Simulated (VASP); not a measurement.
Zn2C: single-point calculation (part 1 of 2)

Zn2C (P1, 3 atoms in the cell), computed with DFT, PBE, plane waves, PAW (VASP 6.6.1).

The structure was built on a prototype by a generator. It belongs to a series of runs on one base structure; here: strained and displaced.

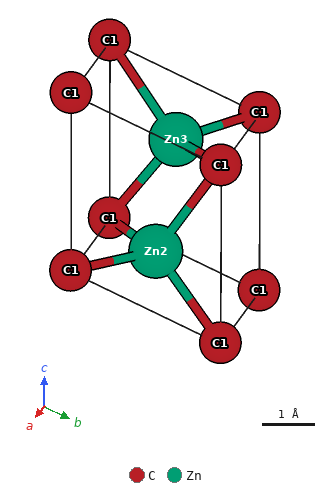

Figure 1. The input geometry (ball-and-stick view of the reduced cell, seen slightly off an axis; atoms are numbered from 1 in the order of the input).

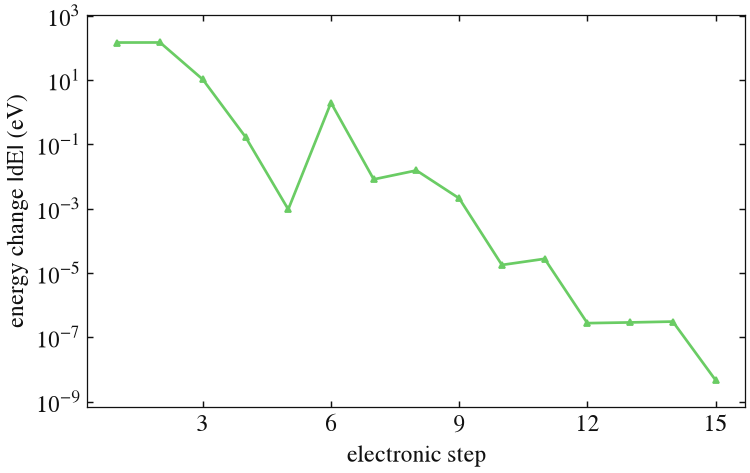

Figure 2. Convergence of the self-consistent field: energy change |dE| against the electronic step. It takes 15 electronic steps. The density is held fixed in the first few steps, and dE rises again when its update begins.

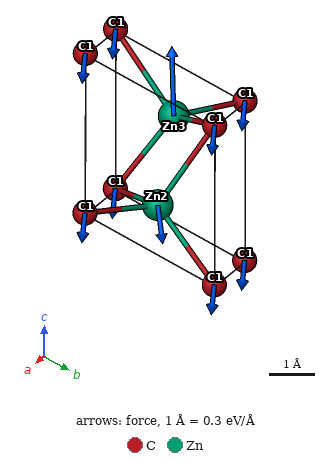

Figure 3. Forces on the atoms as blue arrows (ball-and-stick view of the reduced cell, seen slightly off an axis; atoms are numbered from 1 in the order of the input). The largest act on Zn3 (0.48 eV/Å); Zn2 (0.27 eV/Å); C1 (0.21 eV/Å). The geometry is not a stationary point of this energy.

These pictures come from the run below.

INCAR:
```
ENCUT = 520.000000
SIGMA = 0.020000
EDIFF = 1.00e-07
GGA = PE
PREC = Accurate
IBRION = -1
ISIF = 2
ISMEAR = -1
NBANDS = 21
NELM = 120
NSW = 0
LASPH = .TRUE.
LCHARG = .FALSE.
LWAVE = .FALSE.
LREAL = .FALSE.
```

KPOINTS:
```
KPOINTS created by Atomic Simulation Environment
0
Gamma
8 8 8
0 0 0
```

POSCAR:
```
C  Zn
 1.0000000000000000
     0.0359000000000000    2.5255999999999998    2.5899999999999999
     2.5627000000000000   -0.0300000000000000    2.6558999999999999
     2.5358999999999998    2.5647000000000002   -0.0032000000000000
 C   Zn
   1   2
Cartesian
  5.0487477299999997  2.5220241700000003  2.6554011599999998
  1.2724490300000000  1.2825400100000002  1.3045281099999999
  3.8778365399999997  3.8651827100000000  3.9106867400000001
```

Launch command:
```bash
mpirun -np 1 vasp_std
```

OSZICAR:
```
N       E                     dE             d eps       ncg     rms          rms(c)
DAV:   1     0.145882301459E+03    0.14588E+03   -0.14045E+04 11096   0.207E+03
DAV:   2    -0.600615200983E+00   -0.14648E+03   -0.13979E+03 11095   0.334E+02
DAV:   3    -0.109979347565E+02   -0.10397E+02   -0.10240E+02 12495   0.893E+01
DAV:   4    -0.111671570521E+02   -0.16922E+00   -0.16907E+00 11790   0.110E+01
DAV:   5    -0.111681079707E+02   -0.95092E-03   -0.95090E-03 12500   0.788E-01    0.102E+01
DAV:   6    -0.920246480934E+01    0.19656E+01   -0.49706E+00 16294   0.514E+01    0.728E+00
DAV:   7    -0.921062603198E+01   -0.81612E-02   -0.85990E-01 12091   0.114E+01    0.384E+00
DAV:   8    -0.919518689746E+01    0.15439E-01   -0.49585E-02 12024   0.163E+00    0.115E+00
DAV:   9    -0.919309185136E+01    0.20950E-02   -0.29960E-03 14606   0.610E-01    0.138E-01
DAV:  10    -0.919307404542E+01    0.17806E-04   -0.97496E-04 15628   0.311E-01    0.593E-02
DAV:  11    -0.919310163556E+01   -0.27590E-04   -0.14875E-04 11986   0.184E-01    0.176E-02
DAV:  12    -0.919310135922E+01    0.27633E-06   -0.87099E-06 12476   0.870E-02    0.896E-03
DAV:  13    -0.919310106842E+01    0.29080E-06   -0.10425E-06 12600   0.151E-02    0.397E-03
DAV:  14    -0.919310075923E+01    0.30919E-06   -0.11050E-06 13736   0.162E-02    0.623E-04
DAV:  15    -0.919310075454E+01    0.46916E-08   -0.23056E-07 10840   0.552E-03
   1 F= -.91931008E+01 E0= -.91930651E+01  d E =-.712207E-04
```

Parts of OUTCAR:
```
k-points           NKPTS =    260   k-points in BZ     NKDIM =    260   number of bands    NBANDS=     21

   NELECT =      28.0000    total number of electrons

   dimension x,y,z NGX =    28 NGY =   28 NGZ =   28
   dimension x,y,z NGXF=    56 NGYF=   56 NGZF=   56

  energy-cutoff  :      520.00
  volume of cell :       34.01
      direct lattice vectors                 reciprocal lattice vectors
     0.035900000  2.525600000  2.590000000    -0.200300843  0.198295530  0.195511818
     2.562700000 -0.030000000  2.655900000     0.195571255 -0.193143498  0.185630197
     2.535900000  2.564700000 -0.003200000     0.199534818  0.192377472 -0.190359785

 k-points in reciprocal lattice and weights: KPOINTS created by Atomic Simulation Env
   0.00000000  0.00000000  0.00000000       0.002
   0.12500000 -0.00000000 -0.00000000       0.004
   0.25000000 -0.00000000 -0.00000000       0.004
   0.37500000 -0.00000000 -0.00000000       0.004
   0.50000000 -0.00000000 -0.00000000       0.002
  -0.00000000  0.12500000  0.00000000       0.004
   0.12500000  0.12500000 -0.00000000       0.004
   0.25000000  0.12500000 -0.00000000       0.004
   0.37500000  0.12500000 -0.00000000       0.004
   0.50000000  0.12500000 -0.00000000       0.004
  -0.37500000  0.12500000  0.00000000       0.004
  -0.25000000  0.12500000 -0.00000000       0.004
  -0.12500000  0.12500000  0.00000000       0.004
  -0.00000000  0.25000000  0.00000000       0.004
   0.12500000  0.25000000 -0.00000000       0.004
   0.25000000  0.25000000 -0.00000000       0.004
   0.37500000  0.25000000 -0.00000000       0.004
   0.50000000  0.25000000 -0.00000000       0.004
  -0.37500000  0.25000000  0.00000000       0.004
  -0.25000000  0.25000000  0.00000000       0.004
  -0.12500000  0.25000000  0.00000000       0.004
   0.00000000  0.37500000 -0.00000000       0.004
   0.12500000  0.37500000 -0.00000000       0.004
   0.25000000  0.37500000 -0.00000000       0.004
   0.37500000  0.37500000 -0.00000000       0.004
   0.50000000  0.37500000 -0.00000000       0.004
  -0.37500000  0.37500000 -0.00000000       0.004
  -0.25000000  0.37500000  0.00000000       0.004
  -0.12500000  0.37500000 -0.00000000       0.004
  -0.00000000  0.50000000  0.00000000       0.002
   0.12500000  0.50000000  0.00000000       0.004
   0.25000000  0.50000000 -0.00000000       0.004
   0.37500000  0.50000000 -0.00000000       0.004
   0.50000000  0.50000000 -0.00000000       0.002
   0.00000000  0.00000000  0.12500000       0.004
   0.12500000  0.00000000  0.12500000       0.004
   0.25000000  0.00000000  0.12500000       0.004
   0.37500000 -0.00000000  0.12500000       0.004
   0.50000000  0.00000000  0.12500000       0.004
  -0.37500000  0.00000000  0.12500000       0.004
  -0.25000000  0.00000000  0.12500000       0.004
  -0.12500000  0.00000000  0.12500000       0.004
  -0.00000000  0.12500000  0.12500000       0.004
   0.12500000  0.12500000  0.12500000       0.004
   0.25000000  0.12500000  0.12500000       0.004
   0.37500000  0.12500000  0.12500000       0.004
   0.50000000  0.12500000  0.12500000       0.004
  -0.37500000  0.12500000  0.12500000       0.004
  -0.25000000  0.12500000  0.12500000       0.004
  -0.12500000  0.12500000  0.12500000       0.004
  -0.00000000  0.25000000  0.12500000       0.004
   0.12500000  0.25000000  0.12500000       0.004
   0.25000000  0.25000000  0.12500000       0.004
   0.37500000  0.25000000  0.12500000       0.004
   0.50000000  0.25000000  0.12500000       0.004
  -0.37500000  0.25000000  0.12500000       0.004
  -0.25000000  0.25000000  0.12500000       0.004
  -0.12500000  0.25000000  0.12500000       0.004
  -0.00000000  0.37500000  0.12500000       0.004
   0.12500000  0.37500000  0.12500000       0.004
   0.25000000  0.37500000  0.12500000       0.004
   0.37500000  0.37500000  0.12500000       0.004
   0.50000000  0.37500000  0.12500000       0.004
  -0.37500000  0.37500000  0.12500000       0.004
  -0.25000000  0.37500000  0.12500000       0.004
  -0.12500000  0.37500000  0.12500000       0.004
  -0.00000000  0.50000000  0.12500000       0.004
   0.12500000  0.50000000  0.12500000       0.004
   0.25000000  0.50000000  0.12500000       0.004
   0.37500000  0.50000000  0.12500000       0.004
   0.50000000  0.50000000  0.12500000       0.004
  -0.37500000  0.50000000  0.12500000       0.004
  -0.25000000  0.50000000  0.12500000       0.004
  -0.12500000  0.50000000  0.12500000       0.004
   0.00000000 -0.37500000  0.12500000       0.004
   0.12500000 -0.37500000  0.12500000       0.004
   0.25000000 -0.37500000  0.12500000       0.004
   0.37500000 -0.37500000  0.12500000       0.004
   0.50000000 -0.37500000  0.12500000       0.004
  -0.37500000 -0.37500000  0.12500000       0.004
  -0.25000000 -0.37500000  0.12500000       0.004
  -0.12500000 -0.37500000  0.12500000       0.004
   0.00000000 -0.25000000  0.12500000       0.004
   0.12500000 -0.25000000  0.12500000       0.004
   0.25000000 -0.25000000  0.12500000       0.004
   0.37500000 -0.25000000  0.12500000       0.004
   0.50000000 -0.25000000  0.12500000       0.004
  -0.37500000 -0.25000000  0.12500000       0.004
  -0.25000000 -0.25000000  0.12500000       0.004
  -0.12500000 -0.25000000  0.12500000       0.004
   0.00000000 -0.12500000  0.12500000       0.004
   0.12500000 -0.12500000  0.12500000       0.004
   0.25000000 -0.12500000  0.12500000       0.004
   0.37500000 -0.12500000  0.12500000       0.004
   0.50000000 -0.12500000  0.12500000       0.004
  -0.37500000 -0.12500000  0.12500000       0.004
  -0.25000000 -0.12500000  0.12500000       0.004
  -0.12500000 -0.12500000  0.12500000       0.004
   0.00000000  0.00000000  0.25000000       0.004
   0.12500000  0.00000000  0.25000000       0.004
   0.25000000  0.00000000  0.25000000       0.004
   0.37500000  0.00000000  0.25000000       0.004
   0.50000000  0.00000000  0.25000000       0.004
  -0.37500000  0.00000000  0.25000000       0.004
  -0.25000000  0.00000000  0.25000000       0.004
  -0.12500000  0.00000000  0.25000000       0.004
   0.00000000  0.12500000  0.25000000       0.004
   0.12500000  0.12500000  0.25000000       0.004
   0.25000000  0.12500000  0.25000000       0.004
   0.37500000  0.12500000  0.25000000       0.004
   0.50000000  0.12500000  0.25000000       0.004
  -0.37500000  0.12500000  0.25000000       0.004
  -0.25000000  0.12500000  0.25000000       0.004
  -0.12500000  0.12500000  0.25000000       0.004
  -0.00000000  0.25000000  0.25000000       0.004
   0.12500000  0.25000000  0.25000000       0.004
   0.25000000  0.25000000  0.25000000       0.004
   0.37500000  0.25000000  0.25000000       0.004
   0.50000000  0.25000000  0.25000000       0.004
  -0.37500000  0.25000000  0.25000000       0.004
  -0.25000000  0.25000000  0.25000000       0.004
  -0.12500000  0.25000000  0.25000000       0.004
  -0.00000000  0.37500000  0.25000000       0.004
   0.12500000  0.37500000  0.25000000       0.004
   0.25000000  0.37500000  0.25000000       0.004
   0.37500000  0.37500000  0.25000000       0.004
   0.50000000  0.37500000  0.25000000       0.004
  -0.37500000  0.37500000  0.25000000       0.004
  -0.25000000  0.37500000  0.25000000       0.004
  -0.12500000  0.37500000  0.25000000       0.004
  -0.00000000  0.50000000  0.25000000       0.004
   0.12500000  0.50000000  0.25000000       0.004
   0.25000000  0.50000000  0.25000000       0.004
   0.37500000  0.50000000  0.25000000       0.004
   0.50000000  0.50000000  0.25000000       0.004
  -0.37500000  0.50000000  0.25000000       0.004
  -0.25000000  0.50000000  0.25000000       0.004
  -0.12500000  0.50000000  0.25000000       0.004
  -0.00000000 -0.37500000  0.25000000       0.004
   0.12500000 -0.37500000  0.25000000       0.004
   0.25000000 -0.37500000  0.25000000       0.004
   0.37500000 -0.37500000  0.25000000       0.004
   0.50000000 -0.37500000  0.25000000       0.004
  -0.37500000 -0.37500000  0.25000000       0.004
  -0.25000000 -0.37500000  0.25000000       0.004
  -0.12500000 -0.37500000  0.25000000       0.004
   0.00000000 -0.25000000  0.25000000       0.004
   0.12500000 -0.25000000  0.25000000       0.004
   0.25000000 -0.25000000  0.25000000       0.004
   0.37500000 -0.25000000  0.25000000       0.004
   0.50000000 -0.25000000  0.25000000       0.004
  -0.37500000 -0.25000000  0.25000000       0.004
  -0.25000000 -0.25000000  0.25000000       0.004
  -0.12500000 -0.25000000  0.25000000       0.004
   0.00000000 -0.12500000  0.25000000       0.004
   0.12500000 -0.12500000  0.25000000       0.004
   0.25000000 -0.12500000  0.25000000       0.004
   0.37500000 -0.12500000  0.25000000       0.004
   0.50000000 -0.12500000  0.25000000       0.004
  -0.37500000 -0.12500000  0.25000000       0.004
  -0.25000000 -0.12500000  0.25000000       0.004
  -0.12500000 -0.12500000  0.25000000       0.004
   0.00000000  0.00000000  0.37500000       0.004
   0.12500000  0.00000000  0.37500000       0.004
   0.25000000  0.00000000  0.37500000       0.004
   0.37500000  0.00000000  0.37500000       0.004
   0.50000000  0.00000000  0.37500000       0.004
  -0.37500000  0.00000000  0.37500000       0.004
  -0.25000000  0.00000000  0.37500000       0.004
  -0.12500000  0.00000000  0.37500000       0.004
   0.00000000  0.12500000  0.37500000       0.004
```

The PBE single point behind this (3 atoms in its input) took 3.5 min on one MPI rank of Intel Xeon Platinum 8488C. The host was shared, so the time is rough.
